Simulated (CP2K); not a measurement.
# NEXAFS of thioanisole from linear-response TDDFT

Aim: the absorption lines of gas-phase thioanisole (S L₂,₃ edge), atom by atom, and how they depend on functional, basis and the core-level correction.

Method: linear-response TDDFT with core-valence separation, all-electron GAPW, in CP2K 2026.2.

## Step 1: Set-up

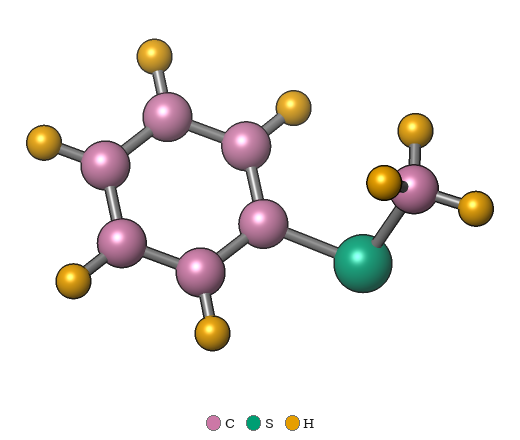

The cell as given, tilted (carbon pink, sulfur teal, hydrogen orange).

Bond lengths: C1–S2 1.812 Å, S2–C3 1.784 Å, C3–C4 1.399 Å, C4–C5 1.397 Å, C5–C6 1.394 Å, C6–C7 1.394 Å, C3–C8 1.398 Å, C7–C8 1.397 Å, C1–H9 1.093 Å, C1–H10 1.093 Å, C1–H11 1.094 Å, C4–H12 1.087 Å, C5–H13 1.087 Å, C6–H14 1.087 Å. Angles: C1–S2–C3 99.9°, S2–C1–H9 109.0°, S2–C1–H10 111.0°, S2–C1–H11 110.6°, H9–C1–H10 108.3°, H9–C1–H11 108.5°, H10–C1–H11 109.5°, S2–C3–C4 121.6°, S2–C3–C8 119.1°, C4–C3–C8 119.3°, C3–C4–C5 120.3°, C3–C4–H12 120.7°, C5–C4–H12 119.0°, C4–C5–C6 120.1°.

## Step 2: Relaxing the start structure

The start structure is a rough guess, built from the bonding pattern.

run.inp reads:

```
&GLOBAL
  PROJECT mol
  RUN_TYPE GEO_OPT
  PRINT_LEVEL LOW
  PREFERRED_DIAG_LIBRARY SCALAPACK
&END GLOBAL
&MOTION
  &GEO_OPT
    OPTIMIZER BFGS
    MAX_ITER 60
    MAX_FORCE 6.0E-4
    MAX_DR 6.0E-3
    RMS_DR 3.0E-3
  &END GEO_OPT
&END MOTION
&FORCE_EVAL
  &DFT
    BASIS_SET_FILE_NAME BASIS_MOLOPT_UZH
    POTENTIAL_FILE_NAME POTENTIAL_UZH
    CHARGE 0
    &MGRID
      CUTOFF 320
      REL_CUTOFF 40
    &END MGRID
    &SCF
      EPS_SCF 1.0E-6
      MAX_SCF 60
    &END SCF
    &XC
      &XC_FUNCTIONAL PBE
      &END XC_FUNCTIONAL
    &END XC
  &END DFT
  &SUBSYS
    &CELL
      ABC 15 15 15
      PERIODIC XYZ
    &END CELL
    &TOPOLOGY
      &CENTER_COORDINATES
      &END CENTER_COORDINATES
    &END TOPOLOGY
    &COORD
      C    -2.805400   -0.601200   -0.213400
      S    -1.803100    0.328500   -1.403300
      C    -0.219100    0.263600   -0.585500
      C     0.394100   -0.953000   -0.269600
      C     1.640400   -0.972100    0.361400
      C     2.283700    0.224500    0.672700
      C     1.685100    1.440500    0.348000
      C     0.439400    1.459600   -0.283400
      H    -3.853600   -0.560000   -0.521900
      H    -2.499100   -1.649800   -0.179200
      H    -2.720700   -0.163400    0.785200
      H    -0.082800   -1.896100   -0.522300
      H     2.111500   -1.921300    0.603400
      H     3.254600    0.209600    1.161300
      H     2.188300    2.375000    0.582300
      H    -0.013300    2.415800   -0.535600
    &END COORD
    &KIND C
      BASIS_SET TZV2P-MOLOPT-PBE-GTH-q4
      POTENTIAL GTH-PBE-q4
    &END KIND
    &KIND S
      BASIS_SET TZV2P-MOLOPT-PBE-GTH-q6
      POTENTIAL GTH-PBE-q6
    &END KIND
    &KIND H
      BASIS_SET TZV2P-MOLOPT-PBE-GTH-q1
      POTENTIAL GTH-PBE-q1
    &END KIND
  &END SUBSYS
&END FORCE_EVAL
```

Command:

```console
$ OMP_NUM_THREADS=2 cp2k.psmp -i run.inp -o run.out
```

Numbers of over 12 decimals in the logs are rounded to 6 here.

The log of the run:

```text
 [... set-up and first SCF ...]
    18 DIIS/Diag.  0.42E-06    2.1     0.00000050       -54.7683267537 -1.76E-12
  *** SCF run converged in    18 steps ***
  Electronic density on regular grids:        -41.9999999997        0.0000000003
  Core density on regular grids:               41.9999999965       -0.0000000035
  Total charge density on r-space grids:       -0.0000000032
  Total charge density g-space grids:          -0.0000000032
  Overlap energy of the core charge distribution:               3.92578e-06
[...]
Total charge density on r-space grids:       -0.0000000032
  Total charge density g-space grids:          -0.0000000032
  Overlap energy of the core charge distribution:               3.59302e-06
  Self energy of the core charge distribution:               -128.745377
  Core Hamiltonian energy:                                     38.479294
  Hartree energy:                                              52.762212
  Exchange-correlation energy:                                -17.267942
  Total energy:                                               -54.771810
 ENERGY| Total FORCE_EVAL ( QS ) energy [hartree]            -54.771810
```

It took 22 min on 2 threads of Arm Neoverse V1, shared host; peak memory 1.6 GiB.

The optimisation converged. Bond lengths (Å): C1–S2 1.806, S2–C3 1.765, C3–C4 1.404, C3–C8 1.409, C4–C5 1.400, C5–C6 1.396, C6–C7 1.401, C7–C8 1.393, C–H 1.088 to 1.098.

## Step 3: S L₂,₃ edge, PBEh(45%), aug-cc-pVDZ

One atom of each bonding pattern is excited: S2 (bonded to 2 C).

run.inp reads:

```
&GLOBAL
  PROJECT mol
  RUN_TYPE ENERGY
  PRINT_LEVEL LOW
  PREFERRED_DIAG_LIBRARY SCALAPACK
&END GLOBAL
&FORCE_EVAL
  &DFT
    BASIS_SET_FILE_NAME EMSL_BASIS_SETS
    POTENTIAL_FILE_NAME POTENTIAL
    AUTO_BASIS RI_XAS MEDIUM
    CHARGE 0
    &MGRID
      CUTOFF 300
      REL_CUTOFF 50
      NGRIDS 5
    &END MGRID
    &QS
      METHOD GAPW
    &END QS
    &POISSON
      PERIODIC NONE
      PSOLVER WAVELET
    &END POISSON
    &SCF
      SCF_GUESS ATOMIC
      EPS_SCF 1.0E-07
      MAX_SCF 60
    &END SCF
    &RELATIVISTIC
      METHOD ZORA
      ZORA_TYPE MP
      TRANSFORMATION ATOM
    &END RELATIVISTIC
    &XC
      &XC_FUNCTIONAL
        &HYB_GGA_XC_PBEH
          _BETA 0.45
        &END HYB_GGA_XC_PBEH
      &END XC_FUNCTIONAL
      &HF
        FRACTION 0.45
        &MEMORY
          MAX_MEMORY 6000
        &END MEMORY
      &END HF
    &END XC
    &XAS_TDP
      &DONOR_STATES
        DEFINE_EXCITED BY_INDEX
        ATOM_LIST 2
        STATE_TYPES 2p
        N_SEARCH 12
        LOCALIZE
      &END DONOR_STATES
      TAMM_DANCOFF T
      N_EXCITED 16
      EXCITATIONS RCS_SINGLET
      EXCITATIONS RCS_TRIPLET
      SOC
      GRID S 150 200
      &KERNEL
        RI_REGION 3
        &XC_FUNCTIONAL
          &HYB_GGA_XC_PBEH
            _BETA 0.45
          &END HYB_GGA_XC_PBEH
        &END XC_FUNCTIONAL
        &EXACT_EXCHANGE
          FRACTION 0.45
        &END EXACT_EXCHANGE
      &END KERNEL
    &END XAS_TDP
    &LOCALIZE
    &END LOCALIZE
  &END DFT
  &SUBSYS
    &CELL
      ABC 16 16 16
      PERIODIC NONE
    &END CELL
    &TOPOLOGY
      &CENTER_COORDINATES
      &END CENTER_COORDINATES
    &END TOPOLOGY
    &COORD
      C    -2.799745   -0.870042   -0.369558
      S    -1.999019    0.705019   -0.743372
      C    -0.325014    0.449297   -0.245566
      C     0.184733   -0.752746    0.271451
      C     1.533698   -0.841727    0.635355
      C     2.387137    0.254110    0.491691
      C     1.878829    1.453734   -0.022305
      C     0.538237    1.554372   -0.387922
      H    -3.852777   -0.737941   -0.647127
      H    -2.377911   -1.691270   -0.963188
      H    -2.743427   -1.108447    0.700448
      H    -0.457177   -1.622724    0.394716
      H     1.914724   -1.781672    1.035737
      H     3.435776    0.177313    0.776008
      H     2.530949    2.319773   -0.139246
      H     0.150988    2.492952   -0.787123
    &END COORD
    &KIND C
      BASIS_SET aug-cc-pVDZ
      POTENTIAL ALL
    &END KIND
    &KIND S
      BASIS_SET aug-cc-pVDZ
      POTENTIAL ALL
    &END KIND
    &KIND H
      BASIS_SET aug-cc-pVDZ
      POTENTIAL ALL
    &END KIND
  &END SUBSYS
&END FORCE_EVAL
```

The log of the run:

```text
[banner, memory and clock lines left out]
 [... set-up lines ...]
 [... banner ...]
 TOTAL NUMBERS AND MAXIMUM NUMBERS
  Total number of            - Atomic kinds:                                   3
                             - Atoms:                                         16
                             - Shell sets:                                   104
                             - Shells:                                       114
                             - Primitive Cartesian functions:                199
                             - Cartesian basis functions:                    276
                             - Spherical basis functions:                    260
  Maximum angular momentum of the orbital basis functions:                     2
 SCF PARAMETERS         Density guess:                                    ATOMIC
                        max_scf:                                              60
                        max_scf_history:                                       0
                        max_diis:                                              4
                        eps_scf:                                        1.00E-07
                        eps_scf_history:                                0.00E+00
                        eps_diis:                                       1.00E-01
                        eps_eigval:                                     1.00E-05
                        level_shift [a.u.]:                             0.000000
                        Mixing method:                           DIRECT_P_MIXING
                        No outer SCF
 Extrapolation method: initial_guess
 Number of electrons:                                                         66
 Number of occupied orbitals:                                                 33
 Number of molecular orbitals:                                                33
 Number of orbital functions:                                                260
 Number of independent orbital functions:                                    260
 SCF WAVEFUNCTION OPTIMIZATION
  Step     Update method      Time    Convergence         Total energy    Change
     1 P_Mix/Diag. 0.40E+00   47.9     5.96201660      -673.4757765195 -6.73E+02
     2 P_Mix/Diag. 0.40E+00    8.8     3.56644325      -672.2086491687  1.27E+00
     3 P_Mix/Diag. 0.40E+00    8.8     2.15467679      -671.6350361644  5.74E-01
     4 P_Mix/Diag. 0.40E+00    8.9     1.30891165      -671.3615850530  2.73E-01
     5 P_Mix/Diag. 0.40E+00    8.8     0.79474539      -671.2237565700  1.38E-01
     6 P_Mix/Diag. 0.40E+00    8.8     0.48157962      -671.1507926655  7.30E-02
     7 P_Mix/Diag. 0.40E+00    8.8     0.29098766      -671.1106353976  4.02E-02
     8 P_Mix/Diag. 0.40E+00    8.7     0.18883510      -671.0878945130  2.27E-02
     9 P_Mix/Diag. 0.40E+00    8.7     0.12237329      -671.0747588783  1.31E-02
    10 P_Mix/Diag. 0.40E+00    8.9     0.07882961      -671.0670701956  7.69E-03
    11 DIIS/Diag.  0.49E-03    8.9     0.05505592      -671.0625305566  4.54E-03
    12 DIIS/Diag.  0.15E-04    8.8     0.00016730      -671.0558378363  6.69E-03
    13 DIIS/Diag.  0.72E-05    8.7     0.00011944      -671.0558378385 -2.23E-09
    14 DIIS/Diag.  0.37E-05    8.8     0.00004194      -671.0558378387 -2.36E-10
    15 DIIS/Diag.  0.11E-05    8.7     0.00001401      -671.0558378388 -5.25E-11
    16 DIIS/Diag.  0.29E-06    8.8     0.00000377      -671.0558378388 -7.73E-12
    17 DIIS/Diag.  0.17E-06    8.7     0.00000047      -671.0558378388 -7.96E-13
    18 DIIS/Diag.  0.14E-06    8.7     0.00000032      -671.0558378388  1.71E-12
    19 DIIS/Diag.  0.31E-07    8.7     0.00000009      -671.0558378388 -1.14E-12
  *** SCF run converged in    19 steps ***
  Electronic density on regular grids:        -46.0040628225       19.9959371775
  Core density on regular grids:               66.0000000000       -0.0000000000
  Hard and soft densities (Lebedev):         -395.3999699082     -375.4040332201
  Total Rho_soft + Rho1_hard - Rho1_soft      -65.9999995106
  Total charge density (r-space):               0.0000004894
  Total Rho_soft + Rho0_soft (g-space):         0.0000005790
  Overlap energy of the core charge distribution:               1.3254e-05
  Self energy of the core charge distribution:               -387.016510
  Core Hamiltonian energy:                                   -277.594956
  Hartree energy:                                             133.513473
  Exchange-correlation energy:                                -12.212971
  Hartree-Fock Exchange energy:                               -28.859133
  GAPW| Exc from hard and soft atomic rho1:                   -25.163609
  GAPW| local Eh = 1 center integrals:                        -73.722145
  Total energy:                                              -671.055838
  !===========================================================================!
  !                              XAS TDP                                      !
  !    Starting TDDFPT driven X-rays absorption spectroscopy calculations     !
  !===========================================================================!
  # Create and initialize the XAS_TDP environment
 LOCALIZE| The spread relative to a set of orbitals is computed
 LOCALIZE| Orbitals to be localized: Those with index between          1 and       12
 LOCALIZE| Spread defined by the Berry phase operator
 LOCALIZE| Optimal unitary transformation generated by Jacobi algorithm
  XAS_TDP| Reference calculation: Restricted Closed-Shell Kohn-Sham
  XAS_TDP| Tamm-Dancoff Approximation (TDA): On
  XAS_TDP| Transition Dipole Representation: VELOCITY
  XAS_TDP| EPS_PGF_XAS: 1.0E-05 (= EPS_PGF_ORB)
  XAS_TDP| EPS_FILTER: 1.0E-10
  XAS_TDP| Radial Grid(s) Info: Kind,  na,  nr
                                   S, 150, 200
  XAS_TDP| RI Region's Radius:  3.00 Ang
  XAS_TDP| XC Kernel Functional(s) used for the kernel:
 [... set-up lines ...]
  XAS_TDP| Exact Exchange Kernel: Yes
  EXACT_EXCHANGE| Scale: 0.450
  EXACT_EXCHANGE| Potential : Coulomb
  EXACT_EXCHANGE| EPS_SCREENING: 1.0E-08
  XAS_TDP| Overlap matrix occupation:  1.00
  # Localizing core orbitals for better identification
    Spread Functional     sum_in -w_i ln(|z_in|^2)    sum_in w_i(1-|z_in|^2)
                          sum_in w_i(1-|z_in|^2)/n
    Initial Spread (Berry) :                12.5159052886       12.0530912396
                                             1.0044242700
    Localization by iterative Jacobi rotation
    Localization  for spin   1 converged in   3752 iterations
    Spread Functional     sum_in -w_i ln(|z_in|^2)    sum_in w_i(1-|z_in|^2)
                          sum_in w_i(1-|z_in|^2)/n
    Total Spread (Berry) :                   1.4976444275        1.4960095112
                                             0.1246674593
  # Diagonalize localized MOs wrt the KS matrix in the subspace of each excited
    atom for better donor state identification.
  # Assign the relevant subset of the   12  lowest energy MOs to excited atoms
                    Associated    Associated        Distance to   MO spread (Ang^2)
  Spin  MO index    atom index     atom kind    MO center (Ang)   -w_i ln(|z_ij|^2)
     1         1             2             S          3.082E-06           3.565E-03
     1         9             2             S          2.375E-03           7.645E-02
     1        10             2             S          8.830E-05           6.828E-02
     1        11             2             S          2.247E-03           6.819E-02
     1        12             2             S          4.842E-05           6.805E-02
  # Integrating the xc kernel on the atomic grids ...
      Excited atom, natoms in RI_REGION:
                 2                    9
  # Computing the RI 3-center Coulomb integrals ...
  # Computing the RI 3-center Exchange integrals for batch    1(/   1) of 1 atoms of kind: S
  # Start of calculations for donor state of type 2p for atom   2 of kind S
    The following localized MO(s) have been associated with the donor state(s)
    based on the overlap with the components of a minimal STO basis:
                                             Spin   MO index     overlap(sum)
                                                1         10          1.61671
                                                1         11          1.46256
                                                1         12          1.39370
    The next best overlap for spin 1 is 0.01365 for MO with index    9
    Mulliken population analysis retricted to the associated MO(s) yields:
                                                  Spin  MO index     charge
                                                     1        10      1.003
                                                     1        11      1.002
                                                     1        12      1.000
    Calculations done:
    First singlet XAS excitation energy (eV):                164.340532
    First triplet XAS excitation energy (eV):                164.121216
    First SOC XAS excitation energy (eV):                    163.772141
  !===========================================================================!
  !     End of TDDFPT driven X-rays absorption spectroscopy calculations      !
  !===========================================================================!
 ENERGY| Total FORCE_EVAL ( QS ) energy [hartree]           -671.055838
```

It took 3.6 min on 2 threads; peak memory 4.2 GiB; 6.5 min of CPU time.

260 basis functions. The leading line of an atom is its first one with 35 % of the strongest within 2.5 eV of its lowest line over the strength cut. The first lines with a strength over 0.0003, states within 0.01 eV together:

```csv
atom,energy (eV),states,"strength, one atom"
S2 (bonded to 2 C),163.95,1,0.0018
,164.20,1,0.0015
,164.96,2,0.0006
,165.04,1,0.0006
,165.07,2,0.0007
,165.09,3,0.0019
,165.21,3,0.0005
```

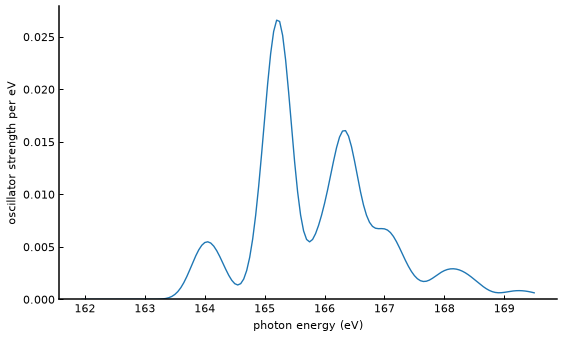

The S L₂,₃ spectrum of all atoms, Gaussian full width 0.5 eV.

## Step 4: GW2X correction, S L₂,₃ edge

Changed: GW2X switched on. The orbitals of the earlier run with this functional and basis are copied in, so most of the SCF is skipped.

Edit run.inp of step 3 so:

```diff
@@ -25,3 +25,3 @@
     &SCF
-      SCF_GUESS ATOMIC
+      SCF_GUESS RESTART
       EPS_SCF 1.0E-07
@@ -72,2 +72,4 @@
       &END KERNEL
+      &GW2X
+      &END GW2X
     &END XAS_TDP
```

The log of the run:

```text
 [... SCF ...]
 Total energy:                                              -671.055838
 [...]
  # Start of calculations for donor state of type 2p for atom   2 of kind S
    The following localized MO(s) have been associated with the donor state(s)
    based on the overlap with the components of a minimal STO basis:
                                             Spin   MO index     overlap(sum)
                                                1         10          1.61671
                                                1         11          1.46256
                                                1         12          1.39370
    The next best overlap for spin 1 is 0.01365 for MO with index    9
    Mulliken population analysis retricted to the associated MO(s) yields:
                                                  Spin  MO index     charge
                                                     1        10      1.003
                                                     1        11      1.002
                                                     1        12      1.000
    - GW2X correction for donor MO with spin  1 and MO index   10:
                             iteration                convergence (eV)
                                     1                        9.148868
                                     2                        1.091457
                                     3                        0.006942
      Final GW2X shift for this donor MO (eV):   2.959321
    - GW2X correction for donor MO with spin  1 and MO index   11:
                             iteration                convergence (eV)
                                     1                        9.158261
[...]
Final GW2X shift for this donor MO (eV):   3.009334
    - GW2X correction for donor MO with spin  1 and MO index   12:
                             iteration                convergence (eV)
[...]
2                        1.107611
                                     3                        0.007135
      Final GW2X shift for this donor MO (eV):   3.057451
    Calculations done:
    First singlet XAS excitation energy (eV):                167.397981
    First triplet XAS excitation energy (eV):                167.080911
    First SOC XAS excitation energy (eV):                    166.756394
    Ionization potentials for XPS (GW2X + SOC):              171.580012
                                                             170.534776
                                                             170.446848
  !===========================================================================!
  !     End of TDDFPT driven X-rays absorption spectroscopy calculations      !
  !===========================================================================!
 ENERGY| Total FORCE_EVAL ( QS ) energy [hartree]           -668.951531
```

Wall time 75 s (2 threads); peak memory 4.5 GiB.

The closing ENERGY line (-668.952 Ha) differs from the SCF total energy (-671.056 Ha); it is printed after the GW2X step and isn't used here.

The lowest line over the strength cut lies at 166.96 eV, against 163.95 eV (PBEh(45%), aug-cc-pVDZ).

Core ionisation energies at this level: S2 170.45/170.53/171.58 eV; the 2p½ level lies 1.09 eV above the 2p3/2 pair.

(Part 1 of 2 ends here.)

[Banner, clock and machine lines of the logs are left out without a mark of their own.]

[Logs are printed without paths, hosts, clocks, repeated set-up lines and the standing remarks that a program may print on its own settings, such as how far it seeks lower states.]

[Hosts, paths, dates, database ids (printed as entryN), source tags and the programs' standing remarks are cut or masked in the printed files.]
